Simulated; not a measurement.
**Stack of 1T-SnS2 under 1T-ZnBr2, upper layer turned by 180° in a perpendicular field**

What dipole does a perpendicular field induce in the stack of 1T-SnS2 under 1T-ZnBr2, upper layer turned by 180°, and does the gap follow? A positive field points along +c.

Calculated with an electronic-structure code; plane-wave DFT, PBE-D3(BJ), built-in PAW.

## Step 1: The starting structure

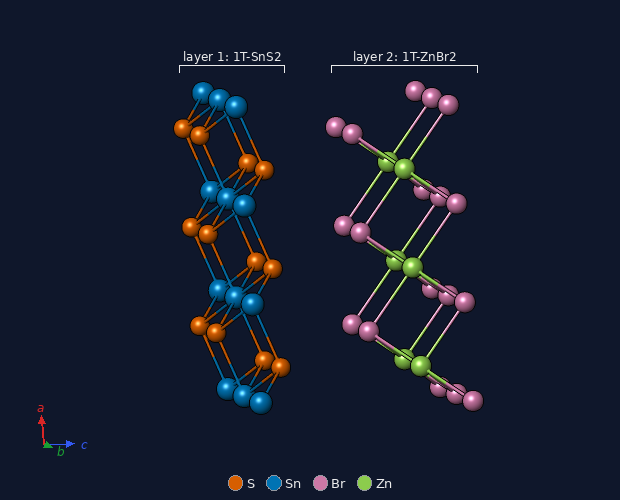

The starting structure, seen from the side, with the c axis across the page (sulfur orange, tin blue, bromine pink, zinc green). 3×2×1 cells are drawn. Bonds to atoms that aren't drawn are left out. Some periodic images of atoms are drawn too.

The cell holds 6 atoms: 2 S, 1 Sn, 2 Br and 1 Zn. Cell: a = 3.507 Å, b = 3.507 Å, c = 46.442 Å, α = 90.0°, β = 90.0°, γ = 120.0°. Regions: layer 1: 1T-SnS2, 3 atoms (2 S and 1 Sn); layer 2: 1T-ZnBr2, 3 atoms (2 Br and 1 Zn). Vacuum lies along c.

## Step 2: Relaxing the slab

The starting cell is a guess, so the in-plane lattice and the atoms are relaxed first, with the slab cut off from its images along the normal.

File input.yaml:

```yaml
crystal:
  lattice:
    - [3.507297, 0.0, 0.0]
    - [-1.7536485, 3.0374083006, 0.0]
    - [0.0, 0.0, 46.4417996153]
  atoms:
    - { symbol: S, position: [0.6666666667, 0.3333333333, 0.4166505209] }
    - { symbol: Sn, position: [0.0, 0.0, 0.4361929036] }
    - { symbol: S, position: [0.3333333333, 0.6666666667, 0.4557352863] }
    - { symbol: Br, position: [0.6666666667, 0.3333333333, 0.522485499] }
    - { symbol: Zn, position: [0.3333333333, 0.6666666667, 0.552917489] }
    - { symbol: Br, position: [0.0, 0.0, 0.5833494791] }
  periodic: [true, true, false]
kpoints:
  mp_grid: { grid: [12, 12, 1] }
hamiltonian:
  xc: pbe
  dispersion: d3bj
scf:
  occupations: { method: fermi_dirac, width: 0.05 }
  convergence: { dr2_threshold: 1.0e-09 }
relax:
  f_tol: 0.004
  max_steps: 90
  cell: {}
output:
  write_potential: true
  write_density: true
  volumetric_format: npy
```

Command:

```
$ dft run input.yaml --threads 2 --pin off --max-ram 3072MiB --backend cpu --events-out ev --progress --plain --runs-dir out
```

Numbers of over 12 decimals in the logs are rounded to 6 here.

Output:

```text
Warning: relax.cell: scf.convergence.dr2_threshold = 1e-9 eV is looser than the 1.9061448976e-10 eV advised for a relaxation that steers and ends on the stress (1e-10 eV for each atom of the cell: 6, times the square of relax.cell.stress_2d_tol = 0.05 N/m over 17.7 Å (the atoms' height at the walk's start and 5 Å past either face), 2.818e-2 GPa, over a crystal's default 0.05). What an SCF threshold leaves in a stress goes as its square root, and in the free energy as the threshold itself, and one threshold admits the most on a small cell: [figures from the program's tests cut] Set scf.convergence.dr2_threshold to 1.9061448976e-10 eV or tighter. [rest of the remark cut]
Engine: dft, x86_64-unknown-linux-gnu
Pseudopotentials: kind: paw
Pseudopotential: S, paw, valence charge 6, recommended cutoff 420 eV (normal), S.paw
Pseudopotential: Sn, paw, valence charge 14, recommended cutoff 420 eV (normal), Sn.paw
Pseudopotential: Br, paw, valence charge 7, recommended cutoff 420 eV (normal), Br.paw
Pseudopotential: Zn, paw, valence charge 12, recommended cutoff 420 eV (normal), Zn.paw
Functional definition: PBE
  parameter kappa = 0.804
  parameter beta = 0.066725
  exchange = pbe_x(kappa = kappa, mu = beta*pi^2/3)
  correlation = pbe_c(beta = beta)
Crystal: 6 atoms, lattice volume = 494.749 Å³
Basis set: ecut = 420 eV, 9617 PW (Γ), exchange–correlation on 48×48×640 points (8 copies of the dense FFT grid, shifted against one another)
Bands: 32, of which v1, the nominal top of the filled ones, is band 26 counted from 1 (25 counted from 0)
Symmetry: 6 space group operations
Space group: P3m1 (ITA 156), of the structure as read, at distance tolerance 7.9e-5 Å
k-points: 19 of 144 (time reversal used)
Non-local potential: S, projectors of the file, l = 0: 2, l = 1: 2, l = 2: 2
Non-local potential: Sn, projectors of the file, l = 0: 2, l = 1: 2, l = 2: 2, l = 3: 2
Non-local potential: Br, projectors of the file, l = 0: 2, l = 1: 2, l = 2: 2
Non-local potential: Zn, projectors of the file, l = 0: 2, l = 1: 2, l = 2: 3, l = 3: 1
PAW form: soft (Blöchl's): semilocal exchange-correlation on the pseudo side does not see the compensation charge
PAW one-centre angular grid: S, 110 points (default); XC on 64 Gauss nodes
PAW one-centre angular grid: Sn, 590 points (default); XC on 64 Gauss nodes
PAW one-centre angular grid: Br, 110 points (default); XC on 64 Gauss nodes
PAW one-centre angular grid: Zn, 590 points (default); XC on 64 Gauss nodes
Initial density: superposition of atomic densities (neutral atoms: chi_scale 0, normalization atom), corrected by the library's trained network
Initial wavefunctions: pseudopotential atomic-orbital guess
Functional: x = pbe(κ = 0.804, μ = 0.219515), c = pbe(β = 0.066725)
SCF iter   1: F=—  HF=-16712.272347 eV  |F-HF|=—  |Δ(HF+E_count)|=         —  Δρ=1.82e-3  dr2=2.13e-2  ethr=1.77e-3  ⟨swp⟩=23.6  Hψ=6550  notcnv=0
preconditioner: auto → Resta (q_TF=auto, 1.874 Å⁻¹)  ε∞=1.7  [insulator: Δε(μ)=2.506 eV  Ē_g=14.416 eV  σ=0.050 eV  W_gap=1.00  n_scr=26 (ndim 8)  ℏωp=12.0 eV  f_vac=0.750  D(μ)=0.00/eV (n_scr^D=0)  ε∞_Penn≈1.7  vacuum switching on, ρ_ref=1.5e-2 e/Å³]
SCF iter   2: F=—  HF=-16712.267440 eV  |F-HF|=—  |Δ(HF+E_count)|=   4.91e-3  Δρ=8.36e-4  dr2=6.93e-3  ethr=4.09e-5  ⟨swp⟩=4.1  Hψ=1894  notcnv=0  defer=24
SCF iter   3: F=—  HF=-16712.266516 eV  |F-HF|=—  |Δ(HF+E_count)|=   9.24e-4  Δρ=4.72e-4  dr2=1.86e-3  ethr=1.33e-5  ⟨swp⟩=3.6  Hψ=1482  notcnv=0  defer=24
SCF iter   4: F=—  HF=-16712.266794 eV  |F-HF|=—  |Δ(HF+E_count)|=   2.78e-4  Δρ=2.36e-4  dr2=3.81e-4  ethr=3.57e-6  ⟨swp⟩=2.9  Hψ=1037  notcnv=0  defer=24
SCF iter   5: F=—  HF=-16712.266981 eV  |F-HF|=—  |Δ(HF+E_count)|=   1.87e-4  Δρ=7.78e-5  dr2=4.08e-5  ethr=7.32e-7  ⟨swp⟩=3.4  Hψ=1304  notcnv=0  defer=24
SCF iter   6: F=—  HF=-16712.267015 eV  |F-HF|=—  |Δ(HF+E_count)|=   3.31e-5  Δρ=2.58e-5  dr2=2.21e-6  ethr=7.84e-8  ⟨swp⟩=3.6  Hψ=1337  notcnv=0  defer=24
SCF iter   7: F=—  HF=-16712.267075 eV  |F-HF|=—  |Δ(HF+E_count)|=   6.08e-5  Δρ=7.97e-6  dr2=3.06e-7  ethr=4.24e-9  ⟨swp⟩=3.4  Hψ=1565  notcnv=0  defer=24
SCF iter   8: F=—  HF=-16712.267076 eV  |F-HF|=—  |Δ(HF+E_count)|=   3.97e-7  Δρ=2.70e-6  dr2=3.26e-8  ethr=5.89e-10  ⟨swp⟩=2.6  Hψ=1227  notcnv=0  defer=24
SCF iter   9: F=—  HF=-16712.267076 eV  |F-HF|=—  |Δ(HF+E_count)|=   4.34e-8  Δρ=1.19e-6  dr2=8.69e-9  ethr=6.27e-11  ⟨swp⟩=3.9  Hψ=1592  notcnv=0  defer=24
SCF iter  10: F=-16712.267076 eV  HF=-16712.267076 eV  |F-HF|=1.77e-9  |Δ(HF+E_count)|=  4.91e-10  Δρ=3.19e-7  dr2=4.01e-10  ethr=1.92e-12  ⟨swp⟩=12.3  Hψ=6372  notcnv=0
SCF 1 converged in 10 iterations: F = -16712.267076 eV  dr2 = 4.01e-10
  greatest PAW one-centre occupation: 0.995 electrons in one spin orbital (limit 2), on the Sn atom at site 1 (counted from 0), in its partial waves of l = 2
relax step   1: F+E_penalty+E_count = -16712.26707578 eV  Δ(F+E_penalty+E_count) = +0.000e0 eV  max|allowed force component| = 9.549e0 eV/Å  Δτ_max = 0.0000 Å  P = +54.150 N/m  Ω = 494.749 Å³  fix = [c, alpha, beta]  reactions: c +0.000 N/m  (10 SCF iters, accepted)
Crystal: 6 atoms, lattice volume = 508.123 Å³
Basis set: ecut = 420 eV, 9845 PW (Γ), exchange–correlation on 48×48×640 points (8 copies of the dense FFT grid, shifted against one another)
Initial density: handed on by an earlier stage of this run
Initial wavefunctions: those handed on with the density
iter 1 solved again at ethr=5.11e-4 eV; its pass at ethr=3.10e-3 eV (dr2=2.66e-1 eV) is discarded
SCF iter   1: F=—  HF=-16716.124360 eV  |F-HF|=—  |Δ(HF+E_count)|=         —  Δρ=5.32e-3  dr2=2.65e-1  ethr=5.11e-4  ⟨swp⟩=2.2  Hψ=5354  notcnv=0
preconditioner: auto → Resta (q_TF=auto, 1.866 Å⁻¹)  ε∞=1.7  [insulator: Δε(μ)=2.126 eV  Ē_g=14.082 eV  σ=0.050 eV  W_gap=1.00  n_scr=26 (ndim 8)  ℏωp=11.9 eV  f_vac=0.747  D(μ)=0.00/eV (n_scr^D=0)  ε∞_Penn≈1.7  vacuum switching on, ρ_ref=1.4e-2 e/Å³]
SCF iter   2: F=—  HF=-16716.058467 eV  |F-HF|=—  |Δ(HF+E_count)|=   6.59e-2  Δρ=2.10e-3  dr2=1.20e-2  ethr=5.09e-4  ⟨swp⟩=4.7  Hψ=1357  notcnv=0  defer=3
SCF iter   3: F=—  HF=-16716.057264 eV  |F-HF|=—  |Δ(HF+E_count)|=   1.20e-3  Δρ=1.09e-3  dr2=3.00e-3  ethr=2.31e-5  ⟨swp⟩=2.7  Hψ=1284  notcnv=0  defer=19
SCF iter   4: F=—  HF=-16716.057827 eV  |F-HF|=—  |Δ(HF+E_count)|=   5.62e-4  Δρ=3.56e-4  dr2=3.16e-3  ethr=5.77e-6  ⟨swp⟩=3.6  Hψ=1366  notcnv=0  defer=19
SCF iter   5: F=—  HF=-16716.057308 eV  |F-HF|=—  |Δ(HF+E_count)|=   5.19e-4  Δρ=8.86e-5  dr2=5.93e-5  ethr=5.77e-6  ⟨swp⟩=2.5  Hψ=866  notcnv=0  defer=18
[...]
[... from here on, the SCF cycles and remarks between the steps are left out ...]
relax step   4: F+E_penalty+E_count = -16718.57248543 eV  Δ(F+E_penalty+E_count) = -6.739e-1 eV  max|allowed force component| = 8.502e-1 eV/Å  Δτ_max = 0.1942 Å  P = +6.731 N/m  Ω = 523.911 Å³  energy of the carried Pulay correction = -5.134e-3 eV  fix = [c, alpha, beta]  reactions: c +0.000 N/m  (11 SCF iters, accepted)
relax step   5: F+E_penalty+E_count = -16718.76632326 eV  Δ(F+E_penalty+E_count) = -1.938e-1 eV  max|allowed force component| = 3.137e-1 eV/Å  Δτ_max = 0.1946 Å  P = +1.807 N/m  Ω = 545.507 Å³  energy of the carried Pulay correction = -8.751e-3 eV  fix = [c, alpha, beta]  reactions: c +0.000 N/m  (12 SCF iters, accepted)
relax step   6: F+E_penalty+E_count = -16718.78710878 eV  Δ(F+E_penalty+E_count) = -2.079e-2 eV  max|allowed force component| = 1.698e-1 eV/Å  Δτ_max = 0.1834 Å  P = -0.303 N/m  Ω = 547.972 Å³  energy of the carried Pulay correction = -9.154e-3 eV  fix = [c, alpha, beta]  reactions: c -0.000 N/m  (11 SCF iters, accepted)
relax step   7: F+E_penalty+E_count = -16718.79292854 eV  Δ(F+E_penalty+E_count) = -5.820e-3 eV  max|allowed force component| = 2.164e-2 eV/Å  Δτ_max = 0.0517 Å  P = +0.084 N/m  Ω = 549.584 Å³  energy of the carried Pulay correction = -9.416e-3 eV  fix = [c, alpha, beta]  reactions: c +0.000 N/m  (10 SCF iters, accepted)
relax step   8: F+E_penalty+E_count = -16718.79292693 eV  Δ(F+E_penalty+E_count) = +1.609e-6 eV  max|allowed force component| = 5.820e-3 eV/Å  Δτ_max = 0.0098 Å  P = -0.045 N/m  Ω = 550.186 Å³  energy of the carried Pulay correction = -9.514e-3 eV  fix = [c, alpha, beta]  reactions: c -0.000 N/m  (8 SCF iters, accepted)
relax step   9: F+E_penalty+E_count = -16718.79298356 eV  Δ(F+E_penalty+E_count) = -5.663e-5 eV  max|allowed force component| = 2.580e-4 eV/Å  Δτ_max = 0.0009 Å  P = -0.002 N/m  Ω = 549.908 Å³  energy of the carried Pulay correction = -9.469e-3 eV  fix = [c, alpha, beta]  reactions: c -0.000 N/m  (7 SCF iters, accepted)
relax step  10: F+E_penalty+E_count = -16718.79757517 eV  Δ(F+E_penalty+E_count) = -4.592e-3 eV  max|allowed force component| = 1.901e-3 eV/Å  Δτ_max = 0.0000 Å  P = -0.066 N/m  Ω = 549.908 Å³  fix = [c, alpha, beta]  reactions: c -0.000 N/m  stress off target by 6.61e-2 N/m on what of the cell is left free  SCF on the basis re-selected at this cell (its energy is not comparable with the rows above)  (7 SCF iters)
relax step  11: F+E_penalty+E_count = -16718.79762461 eV  Δ(F+E_penalty+E_count) = -4.944e-5 eV  max|allowed force component| = 1.327e-4 eV/Å  Δτ_max = 0.0008 Å  P = -0.004 N/m  Ω = 549.479 Å³  energy of the carried Pulay correction = +3.012e-5 eV  fix = [c, alpha, beta]  reactions: c -0.000 N/m  (7 SCF iters, accepted)
iter 1 solved again at ethr=1.76e-6 eV; its pass at ethr=3.10e-3 eV (dr2=9.14e-4 eV) is discarded
SCF iter   1: F=—  HF=-16718.797537 eV  |F-HF|=—  |Δ(HF+E_count)|=         —  Δρ=2.47e-6  dr2=1.77e-8  ethr=1.76e-6  ⟨swp⟩=4.5  Hψ=7611  notcnv=0
eigensolver tolerance schedule: the retry pair's looser diagonalisation over-reported the residual by 51725.87 of it (diagonalisation noise at an unbounded share of the residual, at the tolerance the schedule requests for it); recorded, not acted on — ethr = c·dr2/N_el stays at c = 1.0e-1
SCF iter   2: F=—  HF=-16718.797593 eV  |F-HF|=—  |Δ(HF+E_count)|=   5.59e-5  Δρ=1.81e-6  dr2=1.35e-8  ethr=3.40e-11  ⟨swp⟩=7.0  Hψ=3106  notcnv=0
SCF iter   3: F=—  HF=-16718.797593 eV  |F-HF|=—  |Δ(HF+E_count)|=   3.86e-9  Δρ=1.03e-6  dr2=3.42e-9  ethr=2.60e-11  ⟨swp⟩=2.6  Hψ=1062  notcnv=0
SCF iter   4: F=—  HF=-16718.797593 eV  |F-HF|=—  |Δ(HF+E_count)|=  4.47e-10  Δρ=5.70e-7  dr2=5.96e-9  ethr=6.58e-12  ⟨swp⟩=2.4  Hψ=1127  notcnv=0
SCF iter   5: F=-16718.797593 eV  HF=-16718.797593 eV  |F-HF|=3.31e-10  |Δ(HF+E_count)|=  6.18e-10  Δρ=1.54e-7  dr2=4.89e-10  ethr=1.92e-12  ⟨swp⟩=15.2  Hψ=6274  notcnv=0
SCF 12 converged in 5 iterations: F = -16718.797593 eV  dr2 = 4.89e-10
relax step  12: F+E_penalty+E_count = -16718.79759277 eV  Δ(F+E_penalty+E_count) = +3.183e-5 eV  max|allowed force component| = 1.525e-4 eV/Å  Δτ_max = 0.0000 Å  P = -0.004 N/m  Ω = 549.479 Å³  fix = [c, alpha, beta]  reactions: c -0.000 N/m  stress off target by 3.81e-3 N/m on what of the cell is left free  SCF on the basis re-selected at this cell (its energy is not comparable with the rows above)  (5 SCF iters)
basis re-selected at this cell: Δ(F+E_penalty+E_count) = +3.183e-5 eV, ΔP = +0.000 N/m vs the last step (what re-selecting the basis moved, of the pressure what is left beyond the Pulay correction that the steps carried, after the strain that the cell walked since its last selection, with what the two solves' SCF thresholds leave and, on support functions, any second-order correction that the steps lacked; it is no m [...]
SCF converged after 5 iterations
Free energy (F): -16718.797593 eV
Harris-Foulkes:  -16718.797593 eV  (|F-HF|=3.31e-10)
Internal energy: -16718.797593 eV  (E = F + TS)
E sigma→0 (E₀):  -16718.797593 eV
Entropy (-TS):   -0.000000 eV (-0.000 meV/atom)
Fermi energy:    -5.936221 eV
--- Per-component energies (eV) ---
  E_band       = -769.455104
  E_kinetic    = 797.269818
  E_local      = -166674.412833  (includes V_loc(G=0)·N_el)
  E_nonlocal   = 786.244895
  E_hartree    = 82824.780244
  E_xc         = -1238.903502
  E_vxc        = -525.378655  (∫ρ·V_xc dr)
  E_paw        = -11668.977888  (= ΣΔE_a)
  E_vpaw       = -802.741251  (= ΣTr[D̂ρ^β])
  E_aug_tail   = -0.000373  (compensation charges beyond the density's cutoff)
  E_ewald      = 78456.745101
  E_disp       = -1.543054  (pairwise vdW)
  E_smearing   = -0.000000  (= −TS)
  E_closure    = -0.000000  (closes the sum)
  Σ components = -16718.797593   (vs F -16718.797593, Δ=0.00e0)
--- Forces (eV/Å), atoms counted from 1 ---
  atom   1  S      0.00000000    -0.00000000    -0.00015287
  atom   2  Sn     0.00000000     0.00000000    -0.00007217
  atom   3  S      0.00000000     0.00000000     0.00009781
  atom   4  Br    -0.00000000     0.00000000    -0.00008687
  atom   5  Zn     0.00000000    -0.00000000     0.00012746
  atom   6  Br     0.00000000    -0.00000000     0.00008431
  max |Σ_I F_I| component: 2.32e-6 eV/Å
--- 2D stress c σ (N/m, compression-positive) ---
       -0.003806      -0.000000       0.000000
       -0.000000      -0.003806       0.000000
        0.000000       0.000000      -0.000000
  P = ½ c Tr σ = -0.0038 N/m
--- Band table (eV; the first three rows and the last of 19) ---
  k-point 0: bands = [... 22 lower, -6.9703, -6.9703, -6.8839, -6.8839, -4.4201, -3.0968, -2.9668, -1.3768, ... 2 higher]
  k-point 1: bands = [... 22 lower, -7.1611, -7.1240, -6.9588, -6.8106, -4.1172, -2.8706, -2.5888, -1.4493, ... 2 higher]
  k-point 2: bands = [... 22 lower, -7.6544, -7.1194, -6.9884, -6.7806, -3.8928, -2.5420, -2.0628, -1.0891, ... 2 higher]
  k-point 18: bands = [... 22 lower, -7.8043, -7.6910, -7.3616, -7.2436, -4.0991, -2.7059, -0.5935, -0.5535, ... 2 higher]
  the weakly bound empty levels are not read free of the cell's end (no_gap_told)
--- Relaxed structure (10 steps of the walk, 10 accepted, 2 SCFs on fresh bases) ---
  F+E_penalty+E_count = -16718.79759277 eV   max|allowed force component| = 1.525e-4 eV/Å   (the final SCF, on the basis selected at the relaxed cell)
  cell:  # Å, volume = 549.4788 Å³
    - [3.696201, 6.990869576267389e-18, 0]
    - [-1.848101, 3.201004, 0]
    - [0, 0, 46.4417996153]
  atoms:
    - { symbol: S, position: [0.666667, 0.333333, 0.397382] }
    - { symbol: Sn, position: [-1.0438371584303381e-17, 0, 0.429092] }
    - { symbol: S, position: [0.333333, 0.666667, 0.460758] }
    - { symbol: Br, position: [0.666667, 0.333333, 0.527611] }
    - { symbol: Zn, position: [0.333333, 0.666667, 0.559991] }
    - { symbol: Br, position: [1.3447969870049039e-17, 0, 0.592497] }
```

Elapsed: 11 min, on 2 threads of Intel Xeon at 2.50GHz (Skylake/Cascade Lake), shared host; peak memory 0.88 GiB.

Step by step:

| step | energy less that of the first step (eV) | largest force component (eV/Å) | volume (Å³) |
| --- | --- | --- | --- |
| 1 | 0.0000 | 9.5487 | 494.75 |
| 2 | -3.7904 | 5.9826 | 508.12 |
| 3 | -5.6315 | 2.9913 | 514.17 |
| 4 | -6.3054 | 0.8502 | 523.91 |
| 5 | -6.4992 | 0.3137 | 545.51 |
| 6 | -6.5200 | 0.1698 | 547.97 |
| 7 | -6.5259 | 0.0216 | 549.58 |
| 8 | -6.5259 | 0.0058 | 550.19 |
| 9 | -6.5259 | 0.0003 | 549.91 |
| 10* | -6.5305 | 0.0019 | 549.91 |
| 11 | -6.5305 | 0.0001 | 549.48 |
| 12* | -6.5305 | 0.0002 | 549.48 |

Relaxation steps marked * repeat the geometry before them on a plane-wave basis chosen anew for their cell, so energy and pressure can jump there.

Forces are held to the 6 operations that the run works with; a distortion that breaks them can't arise in this run.

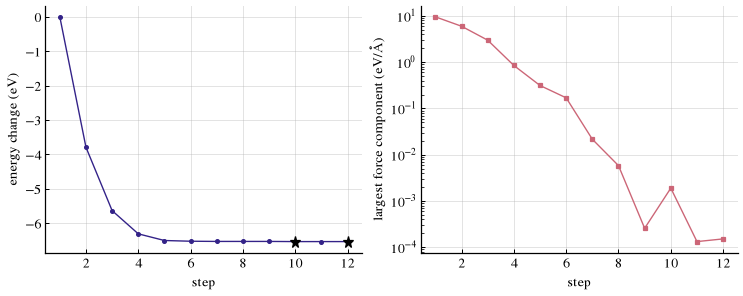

Energy and largest force along the relaxation. Stars mark steps on a basis chosen anew.

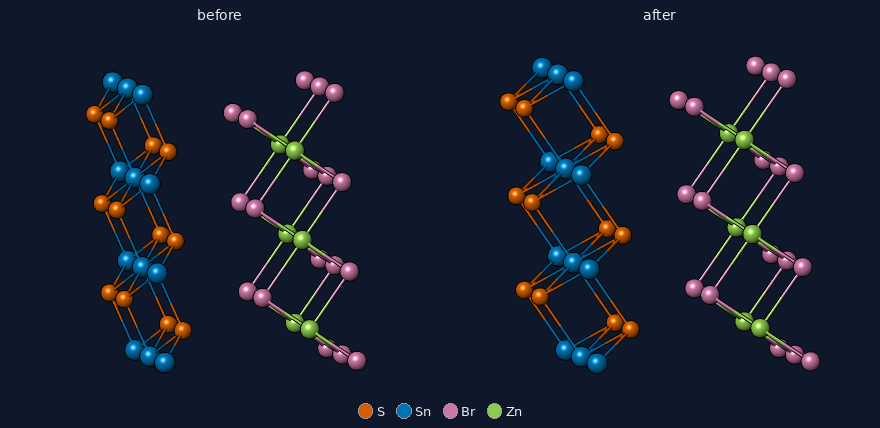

The structure before and after the relaxation, drawn at the same scale. Bonds to atoms that aren't drawn are left out.

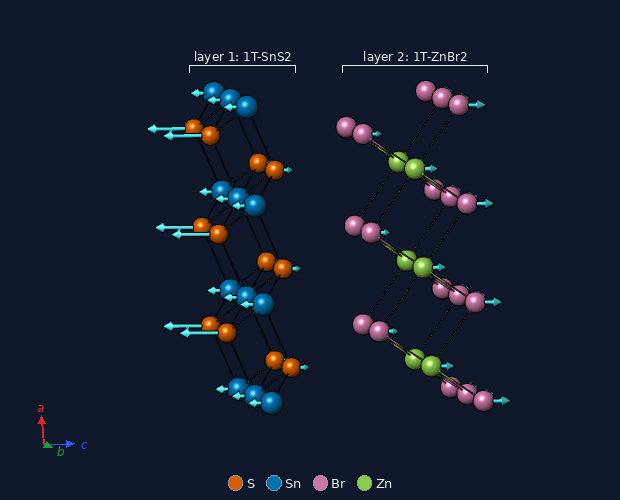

Displacements in the relaxation, exaggerated, measured against the changing cell; the longest in the cell stands for 0.89 Å. Bonds to atoms that aren't drawn are left out. 3×2×1 cells are drawn. Some periodic images of atoms are drawn too.

| cell as run | before | after | change |
| --- | --- | --- | --- |
| a (Å) | 3.507 | 3.696 | +5.4 % |
| b (Å) | 3.507 | 3.696 | +5.4 % |

The atoms that moved most (Å, along periodic axes as changes of fractional coordinates times the final cell, across vacuum about the mean position):

| atom | dx | dy | dz | length |
| --- | --- | --- | --- | --- |
| S1 | 0.000 | 0.000 | -0.895 | 0.895 |
| Br6 | 0.000 | 0.000 | 0.425 | 0.425 |
| Sn2 | 0.000 | 0.000 | -0.330 | 0.330 |
| Zn5 | 0.000 | 0.000 | 0.328 | 0.328 |
| Br4 | 0.000 | 0.000 | 0.238 | 0.238 |
| S3 | 0.000 | 0.000 | 0.233 | 0.233 |

Final coordinates:

```cif
data_structure
_symmetry_space_group_name_H-M 'P 1'
_symmetry_Int_Tables_number 1
_cell_length_a 3.6962
_cell_length_b 3.6962
_cell_length_c 46.4418
_cell_angle_alpha 90.000
_cell_angle_beta 90.000
_cell_angle_gamma 120.000
_cell_volume 549.48
loop_
_atom_site_label
_atom_site_type_symbol
_atom_site_fract_x
_atom_site_fract_y
_atom_site_fract_z
_atom_site_occupancy
S1 S 0.66667 0.33333 0.39738 1
Sn2 Sn 0.00000 0.00000 0.42909 1
S3 S 0.33333 0.66667 0.46076 1
Br4 Br 0.66667 0.33333 0.52761 1
Zn5 Zn 0.33333 0.66667 0.55999 1
Br6 Br 0.00000 0.00000 0.59250 1
```

The lattice constant a goes from 3.507 to 3.696 Å.

(Part 1 of 2 ends here.)

[Logs are printed without paths, hosts, clocks, repeated set-up lines and the standing remarks that a program may print on its own settings, such as how far it seeks lower states.]

[Hosts, paths, dates, database ids (printed as entryN), source tags and the programs' standing remarks are cut or masked in the printed files.]

[Maps of the electrostatic potential energy from the program leave out the sawtooth potential of an applied field or a dipole correction, so their vacuum need not be flat; planar profiles and work functions include it.]
